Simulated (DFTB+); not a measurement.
**CH5BGeO: geometry relaxation**

- system: CH5BGeO, SMILES [GeH3][CH]1BO1
- method: GFN2-xTB, R-SCC, dispersion built in (DFTB+ 25.1)

The geometry comes from this level: GFN2-xTB.

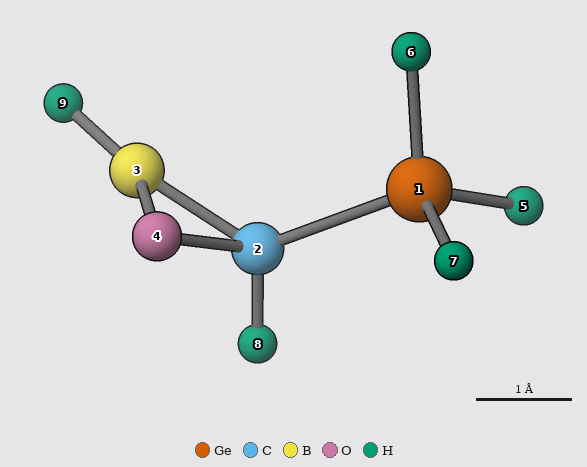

Fig. 1: The starting structure (ball-and-stick view, seen at a tilt; atoms are numbered from 1 in the order of the input). Sticks mark near contacts. Bond lengths as drawn: B–C 1.52 Å, B–H 1.15 Å, B–O 1.31 Å, C–Ge 1.95 Å, C–H 1.09 Å, C–O 1.48 Å and Ge–H 1.49 to 1.50 Å.

Summary

| quantity | value |
| --- | --- |
| outcome | converged |
| Mermin free energy | −11.894209 hartree |
| basis functions | 26 |
| largest force | 0.008 eV/Å |
| HOMO | −11.08 eV |
| LUMO | −5.99 eV |
| dipole moment | 1.23 D |
| hardware | 1 thread of Intel Xeon @ 2.50GHz (Skylake/Cascade Lake), 32 GiB of memory available, shared host |
| peak memory | 0.071 GiB |

Remarks

Settings chosen away from the usual ones: optimiser.

Input (dftb_in.hsd)
```
Geometry = GenFormat {
  9 C
  Ge C B O H
     1  1     -0.546400      1.209010     -0.029760
     2  2      0.188440     -0.532860     -0.510140
     3  3      0.501370     -1.642560      0.473280
     4  4      1.449510     -0.769710      0.233840
     5  5     -1.788540      1.497860     -0.812060
     6  5     -0.878810      1.254080      1.427160
     7  5      0.444970      2.294770     -0.297320
     8  5      0.329670     -0.717660     -1.573480
     9  5      0.299800     -2.592930      1.088470
}
Driver = GeometryOptimisation {
  Optimiser = FIRE {}
  MaxSteps = 100
  Convergence {
    GradElem = 0.001
  }
  AppendGeometries = Yes
}
Hamiltonian = xTB {
  Method = "GFN2-xTB"
}
Analysis {
  PrintForces = Yes
}
Options {
  WriteResultsTag = Yes
}
InputVersion = 25.1
```

Command:
```bash
dftb+ > dftb.out
```

The program's output
```
|  DFTB+ development version (commit: a23bfb2)

Reading input file 'dftb_in.hsd'
Parser version: 14

--------------------------------------------------------------------------------

Processed input in HSD format written to 'dftb_pin.hsd'

Starting initialization...
--------------------------------------------------------------------------------
OpenMP threads:              1
Chosen random seed:          448617051
Current stacksize:           unlimited
Mode:                        Geometry optimisation relaxation
Self consistent charges:     Yes
SCC-tolerance:                 0.100000E-04
Max. scc iterations:                    100
Shell resolved Hubbard:      Yes
Spin polarisation:           No
Nr. of up electrons:            11.000000
Nr. of down electrons:          11.000000
Periodic boundaries:         No
Electronic solver:           Relatively robust
Mixer:                       Broyden mixer
Mixing parameter:                  0.200000
Nr. of chrg. vec. in memory:            100
Max. SCC-cycles:                        100
Max. nr. of geometry steps:             100
tblite library version:      0.3.0
-> parametrization:          GFN2-xTB
-> repulsion:                Yes
-> dispersion:               Yes
-> halogen bonding:          No
-> electrostatics:           Yes
   -> isotropic:             Yes
   -> anisotropic:           Yes
   -> third-order:           Yes
Electronic temperature:              0.950045E-03 H      0.258520E-01 eV
Initial charges:             Set automatically (system chrg:   0.000E+00)
Included shells:            Ge:  s, p, d
                             C:  s, p
                             B:  s, p
                             O:  s, p
                             H:  s
Extra options:
                             Mulliken analysis
                             Force calculation
Force type                   original

--------------------------------------------------------------------------------

***  Geometry step: 0

 iSCC Total electronic   Diff electronic      SCC error
    1   -0.11844561E+02    0.00000000E+00    0.14209526E+01
    2   -0.11956465E+02   -0.11844561E+02    0.10422027E+01
    3   -0.11981478E+02   -0.11190409E+00    0.64101340E+00
    4   -0.11974867E+02   -0.25013236E-01    0.23344143E+00
    5   -0.11988515E+02    0.66116454E-02    0.11242772E+00
    6   -0.11990206E+02   -0.13648075E-01    0.70968796E-01
    7   -0.11990912E+02   -0.16908099E-02    0.19704166E-01
    8   -0.11991001E+02   -0.70583690E-03    0.73514240E-02
    9   -0.11991050E+02   -0.89093435E-04    0.24136299E-02
   10   -0.11991067E+02   -0.49748180E-04    0.16680547E-02
   11   -0.11991076E+02   -0.16818679E-04    0.13476133E-02
   12   -0.11991076E+02   -0.87031383E-05    0.10486533E-02
   13   -0.11991072E+02   -0.46124013E-06    0.25021277E-03
   14   -0.11991072E+02    0.39561713E-05    0.19821287E-03
   15   -0.11991073E+02    0.26149749E-06    0.22723803E-04
   16   -0.11991073E+02   -0.66319819E-06    0.17012509E-04
   17   -0.11991073E+02   -0.11200103E-06    0.20157876E-05

Total Energy:                      -11.8942085818 H         -323.6579 eV
Extrapolated to 0K:                -11.8942085818 H         -323.6579 eV
Total Mermin free energy:          -11.8942085818 H         -323.6579 eV
Force related energy:              -11.8942085818 H         -323.6579 eV

total energy  -1.1894209E+01 H       energy change -1.1894209E+01 H
gradient norm  2.8291917E-04 H/a0    max. gradient  1.4043734E-04 H/a0
step length    0.0000000E+00 a0      max. step      0.0000000E+00 a0

Geometry converged

--------------------------------------------------------------------------------
--------------------------------------------------------------------------------
SCC                                    +       0.01 ( 78.8%)       0.01 ( 75.0%)
--------------------------------------------------------------------------------
Missing                                +       0.00 ( 21.2%)       0.00 ( 25.0%)
Total                                  =       0.02 (100.0%)       0.02 (100.0%)
--------------------------------------------------------------------------------
```

File detailed.out
```
Fermi distribution function

Geometry optimization step: 0

********************************************************************************
 iSCC Total electronic   Diff electronic      SCC error
   17   -0.11991073E+02   -0.11200103E-06    0.20157876E-05
********************************************************************************

 Total charge:    -0.00000000

 Atomic gross charges (e)
 Atom           Charge
    1       0.09347964
    2      -0.04229608
    3       0.33840334
    4      -0.32209367
    5      -0.01715922
    6      -0.01978002
    7      -0.00451209
    8       0.02804696
    9      -0.05408886

Nr. of electrons (up):     22.00000000
Atom populations (up)
 Atom       Population
    1       3.90652036
    2       4.04229608
    3       2.66159666
    4       6.32209367
    5       1.01715922
    6       1.01978002
    7       1.00451209
    8       0.97195304
    9       1.05408886

l-shell populations (up)
 Atom Sh.   l       Population
    1   1   0       1.58787274
    1   2   1       2.14913702
    1   3   2       0.16951060
    2   1   0       1.08304433
    2   2   1       2.95925176
    3   1   0       0.87501699
    3   2   1       1.78657967
    4   1   0       1.72687159
    4   2   1       4.59522207
    5   1   0       1.01715922
    6   1   0       1.01978002
    7   1   0       1.00451209
    8   1   0       0.97195304
    9   1   0       1.05408886

Orbital populations (up)
 Atom Sh.   l   m       Population  Label
    1   1   0   0       1.58787274  s
    1   2   1  -1       0.70476793  p_y
    1   2   1   0       0.72910211  p_z
    1   2   1   1       0.71526698  p_x
    1   3   2  -2       0.05539747  d_xy
    1   3   2  -1       0.03533246  d_yz
    1   3   2   0       0.00939667  d_z2
    1   3   2   1       0.02511218  d_xz
    1   3   2   2       0.04427183  d_x2-y2
    2   1   0   0       1.08304433  s
    2   2   1  -1       1.08553753  p_y
    2   2   1   0       0.93556017  p_z
    2   2   1   1       0.93815406  p_x
    3   1   0   0       0.87501699  s
    3   2   1  -1       0.57587912  p_y
    3   2   1   0       0.50652781  p_z
    3   2   1   1       0.70417275  p_x
    4   1   0   0       1.72687159  s
    4   2   1  -1       1.57403756  p_y
    4   2   1   0       1.56283800  p_z
    4   2   1   1       1.45834651  p_x
    5   1   0   0       1.01715922  s
    6   1   0   0       1.01978002  s
    7   1   0   0       1.00451209  s
    8   1   0   0       0.97195304  s
    9   1   0   0       1.05408886  s

Fermi level:                        -0.3137371476 H           -8.5372 eV
Band energy:                       -11.4375381404 H         -311.2312 eV
TS:                                  0.0000000000 H            0.0000 eV
Band free energy (E-TS):           -11.4375381404 H         -311.2312 eV
Extrapolated E(0K):                -11.4375381404 H         -311.2312 eV
Input / Output electrons (q):     22.0000000000     22.0000000000

Energy H0:                         -12.0299777029 H         -327.3523 eV
Energy SCC:                          0.0389049337 H            1.0587 eV
Total Electronic energy:           -11.9910727691 H         -326.2937 eV
Repulsive energy:                    0.1010958420 H            2.7510 eV
Total energy:                      -11.8942085818 H         -323.6579 eV
Extrapolated to 0:                 -11.8942085818 H         -323.6579 eV
Total Mermin free energy:          -11.8942085818 H         -323.6579 eV
Force related energy:              -11.8942085818 H         -323.6579 eV

Non-constrained calculation

SCC converged

Full geometry written in geo_end.{xyz|gen}

Total Forces
    1     -0.000122443862      0.000008196453      0.000041861476
    2     -0.000016874487     -0.000039865206      0.000064342010
    3      0.000061035379     -0.000014010943     -0.000040563642
    4     -0.000034604434      0.000020120629     -0.000078252005
    5      0.000037925009      0.000042473842     -0.000140437337
    6      0.000019254201     -0.000065248977      0.000081653811
    7      0.000067328897      0.000029849760      0.000005655453
    8     -0.000022673257      0.000002825283      0.000008811515
    9      0.000011052553      0.000015659158      0.000056928719

Maximal derivative component:        0.140437E-03 au

Dipole moment:   -0.21502629   -0.42486931   -0.07985242 au
Dipole moment:   -0.54654236   -1.07991016   -0.20296463 Debye

Geometry converged
```

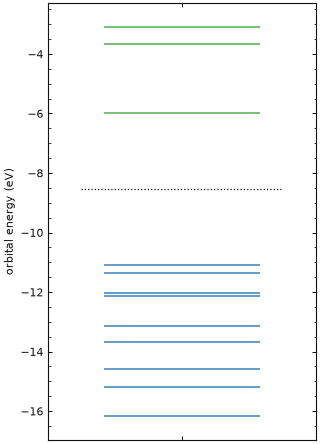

Fig. 2: Orbital energies near the frontier; the dotted line parts filled from empty levels, and levels within 0.02 eV of each other stand side by side. Highest filled −11.08 eV, lowest empty −5.99 eV, 5.09 eV apart.

Cost: the DFTB+ run behind this (9 atoms in its input) took 0.06 s of wall time on one thread of Intel Xeon Platinum 8259CL (Skylake/Cascade Lake). The machine was shared with other jobs.
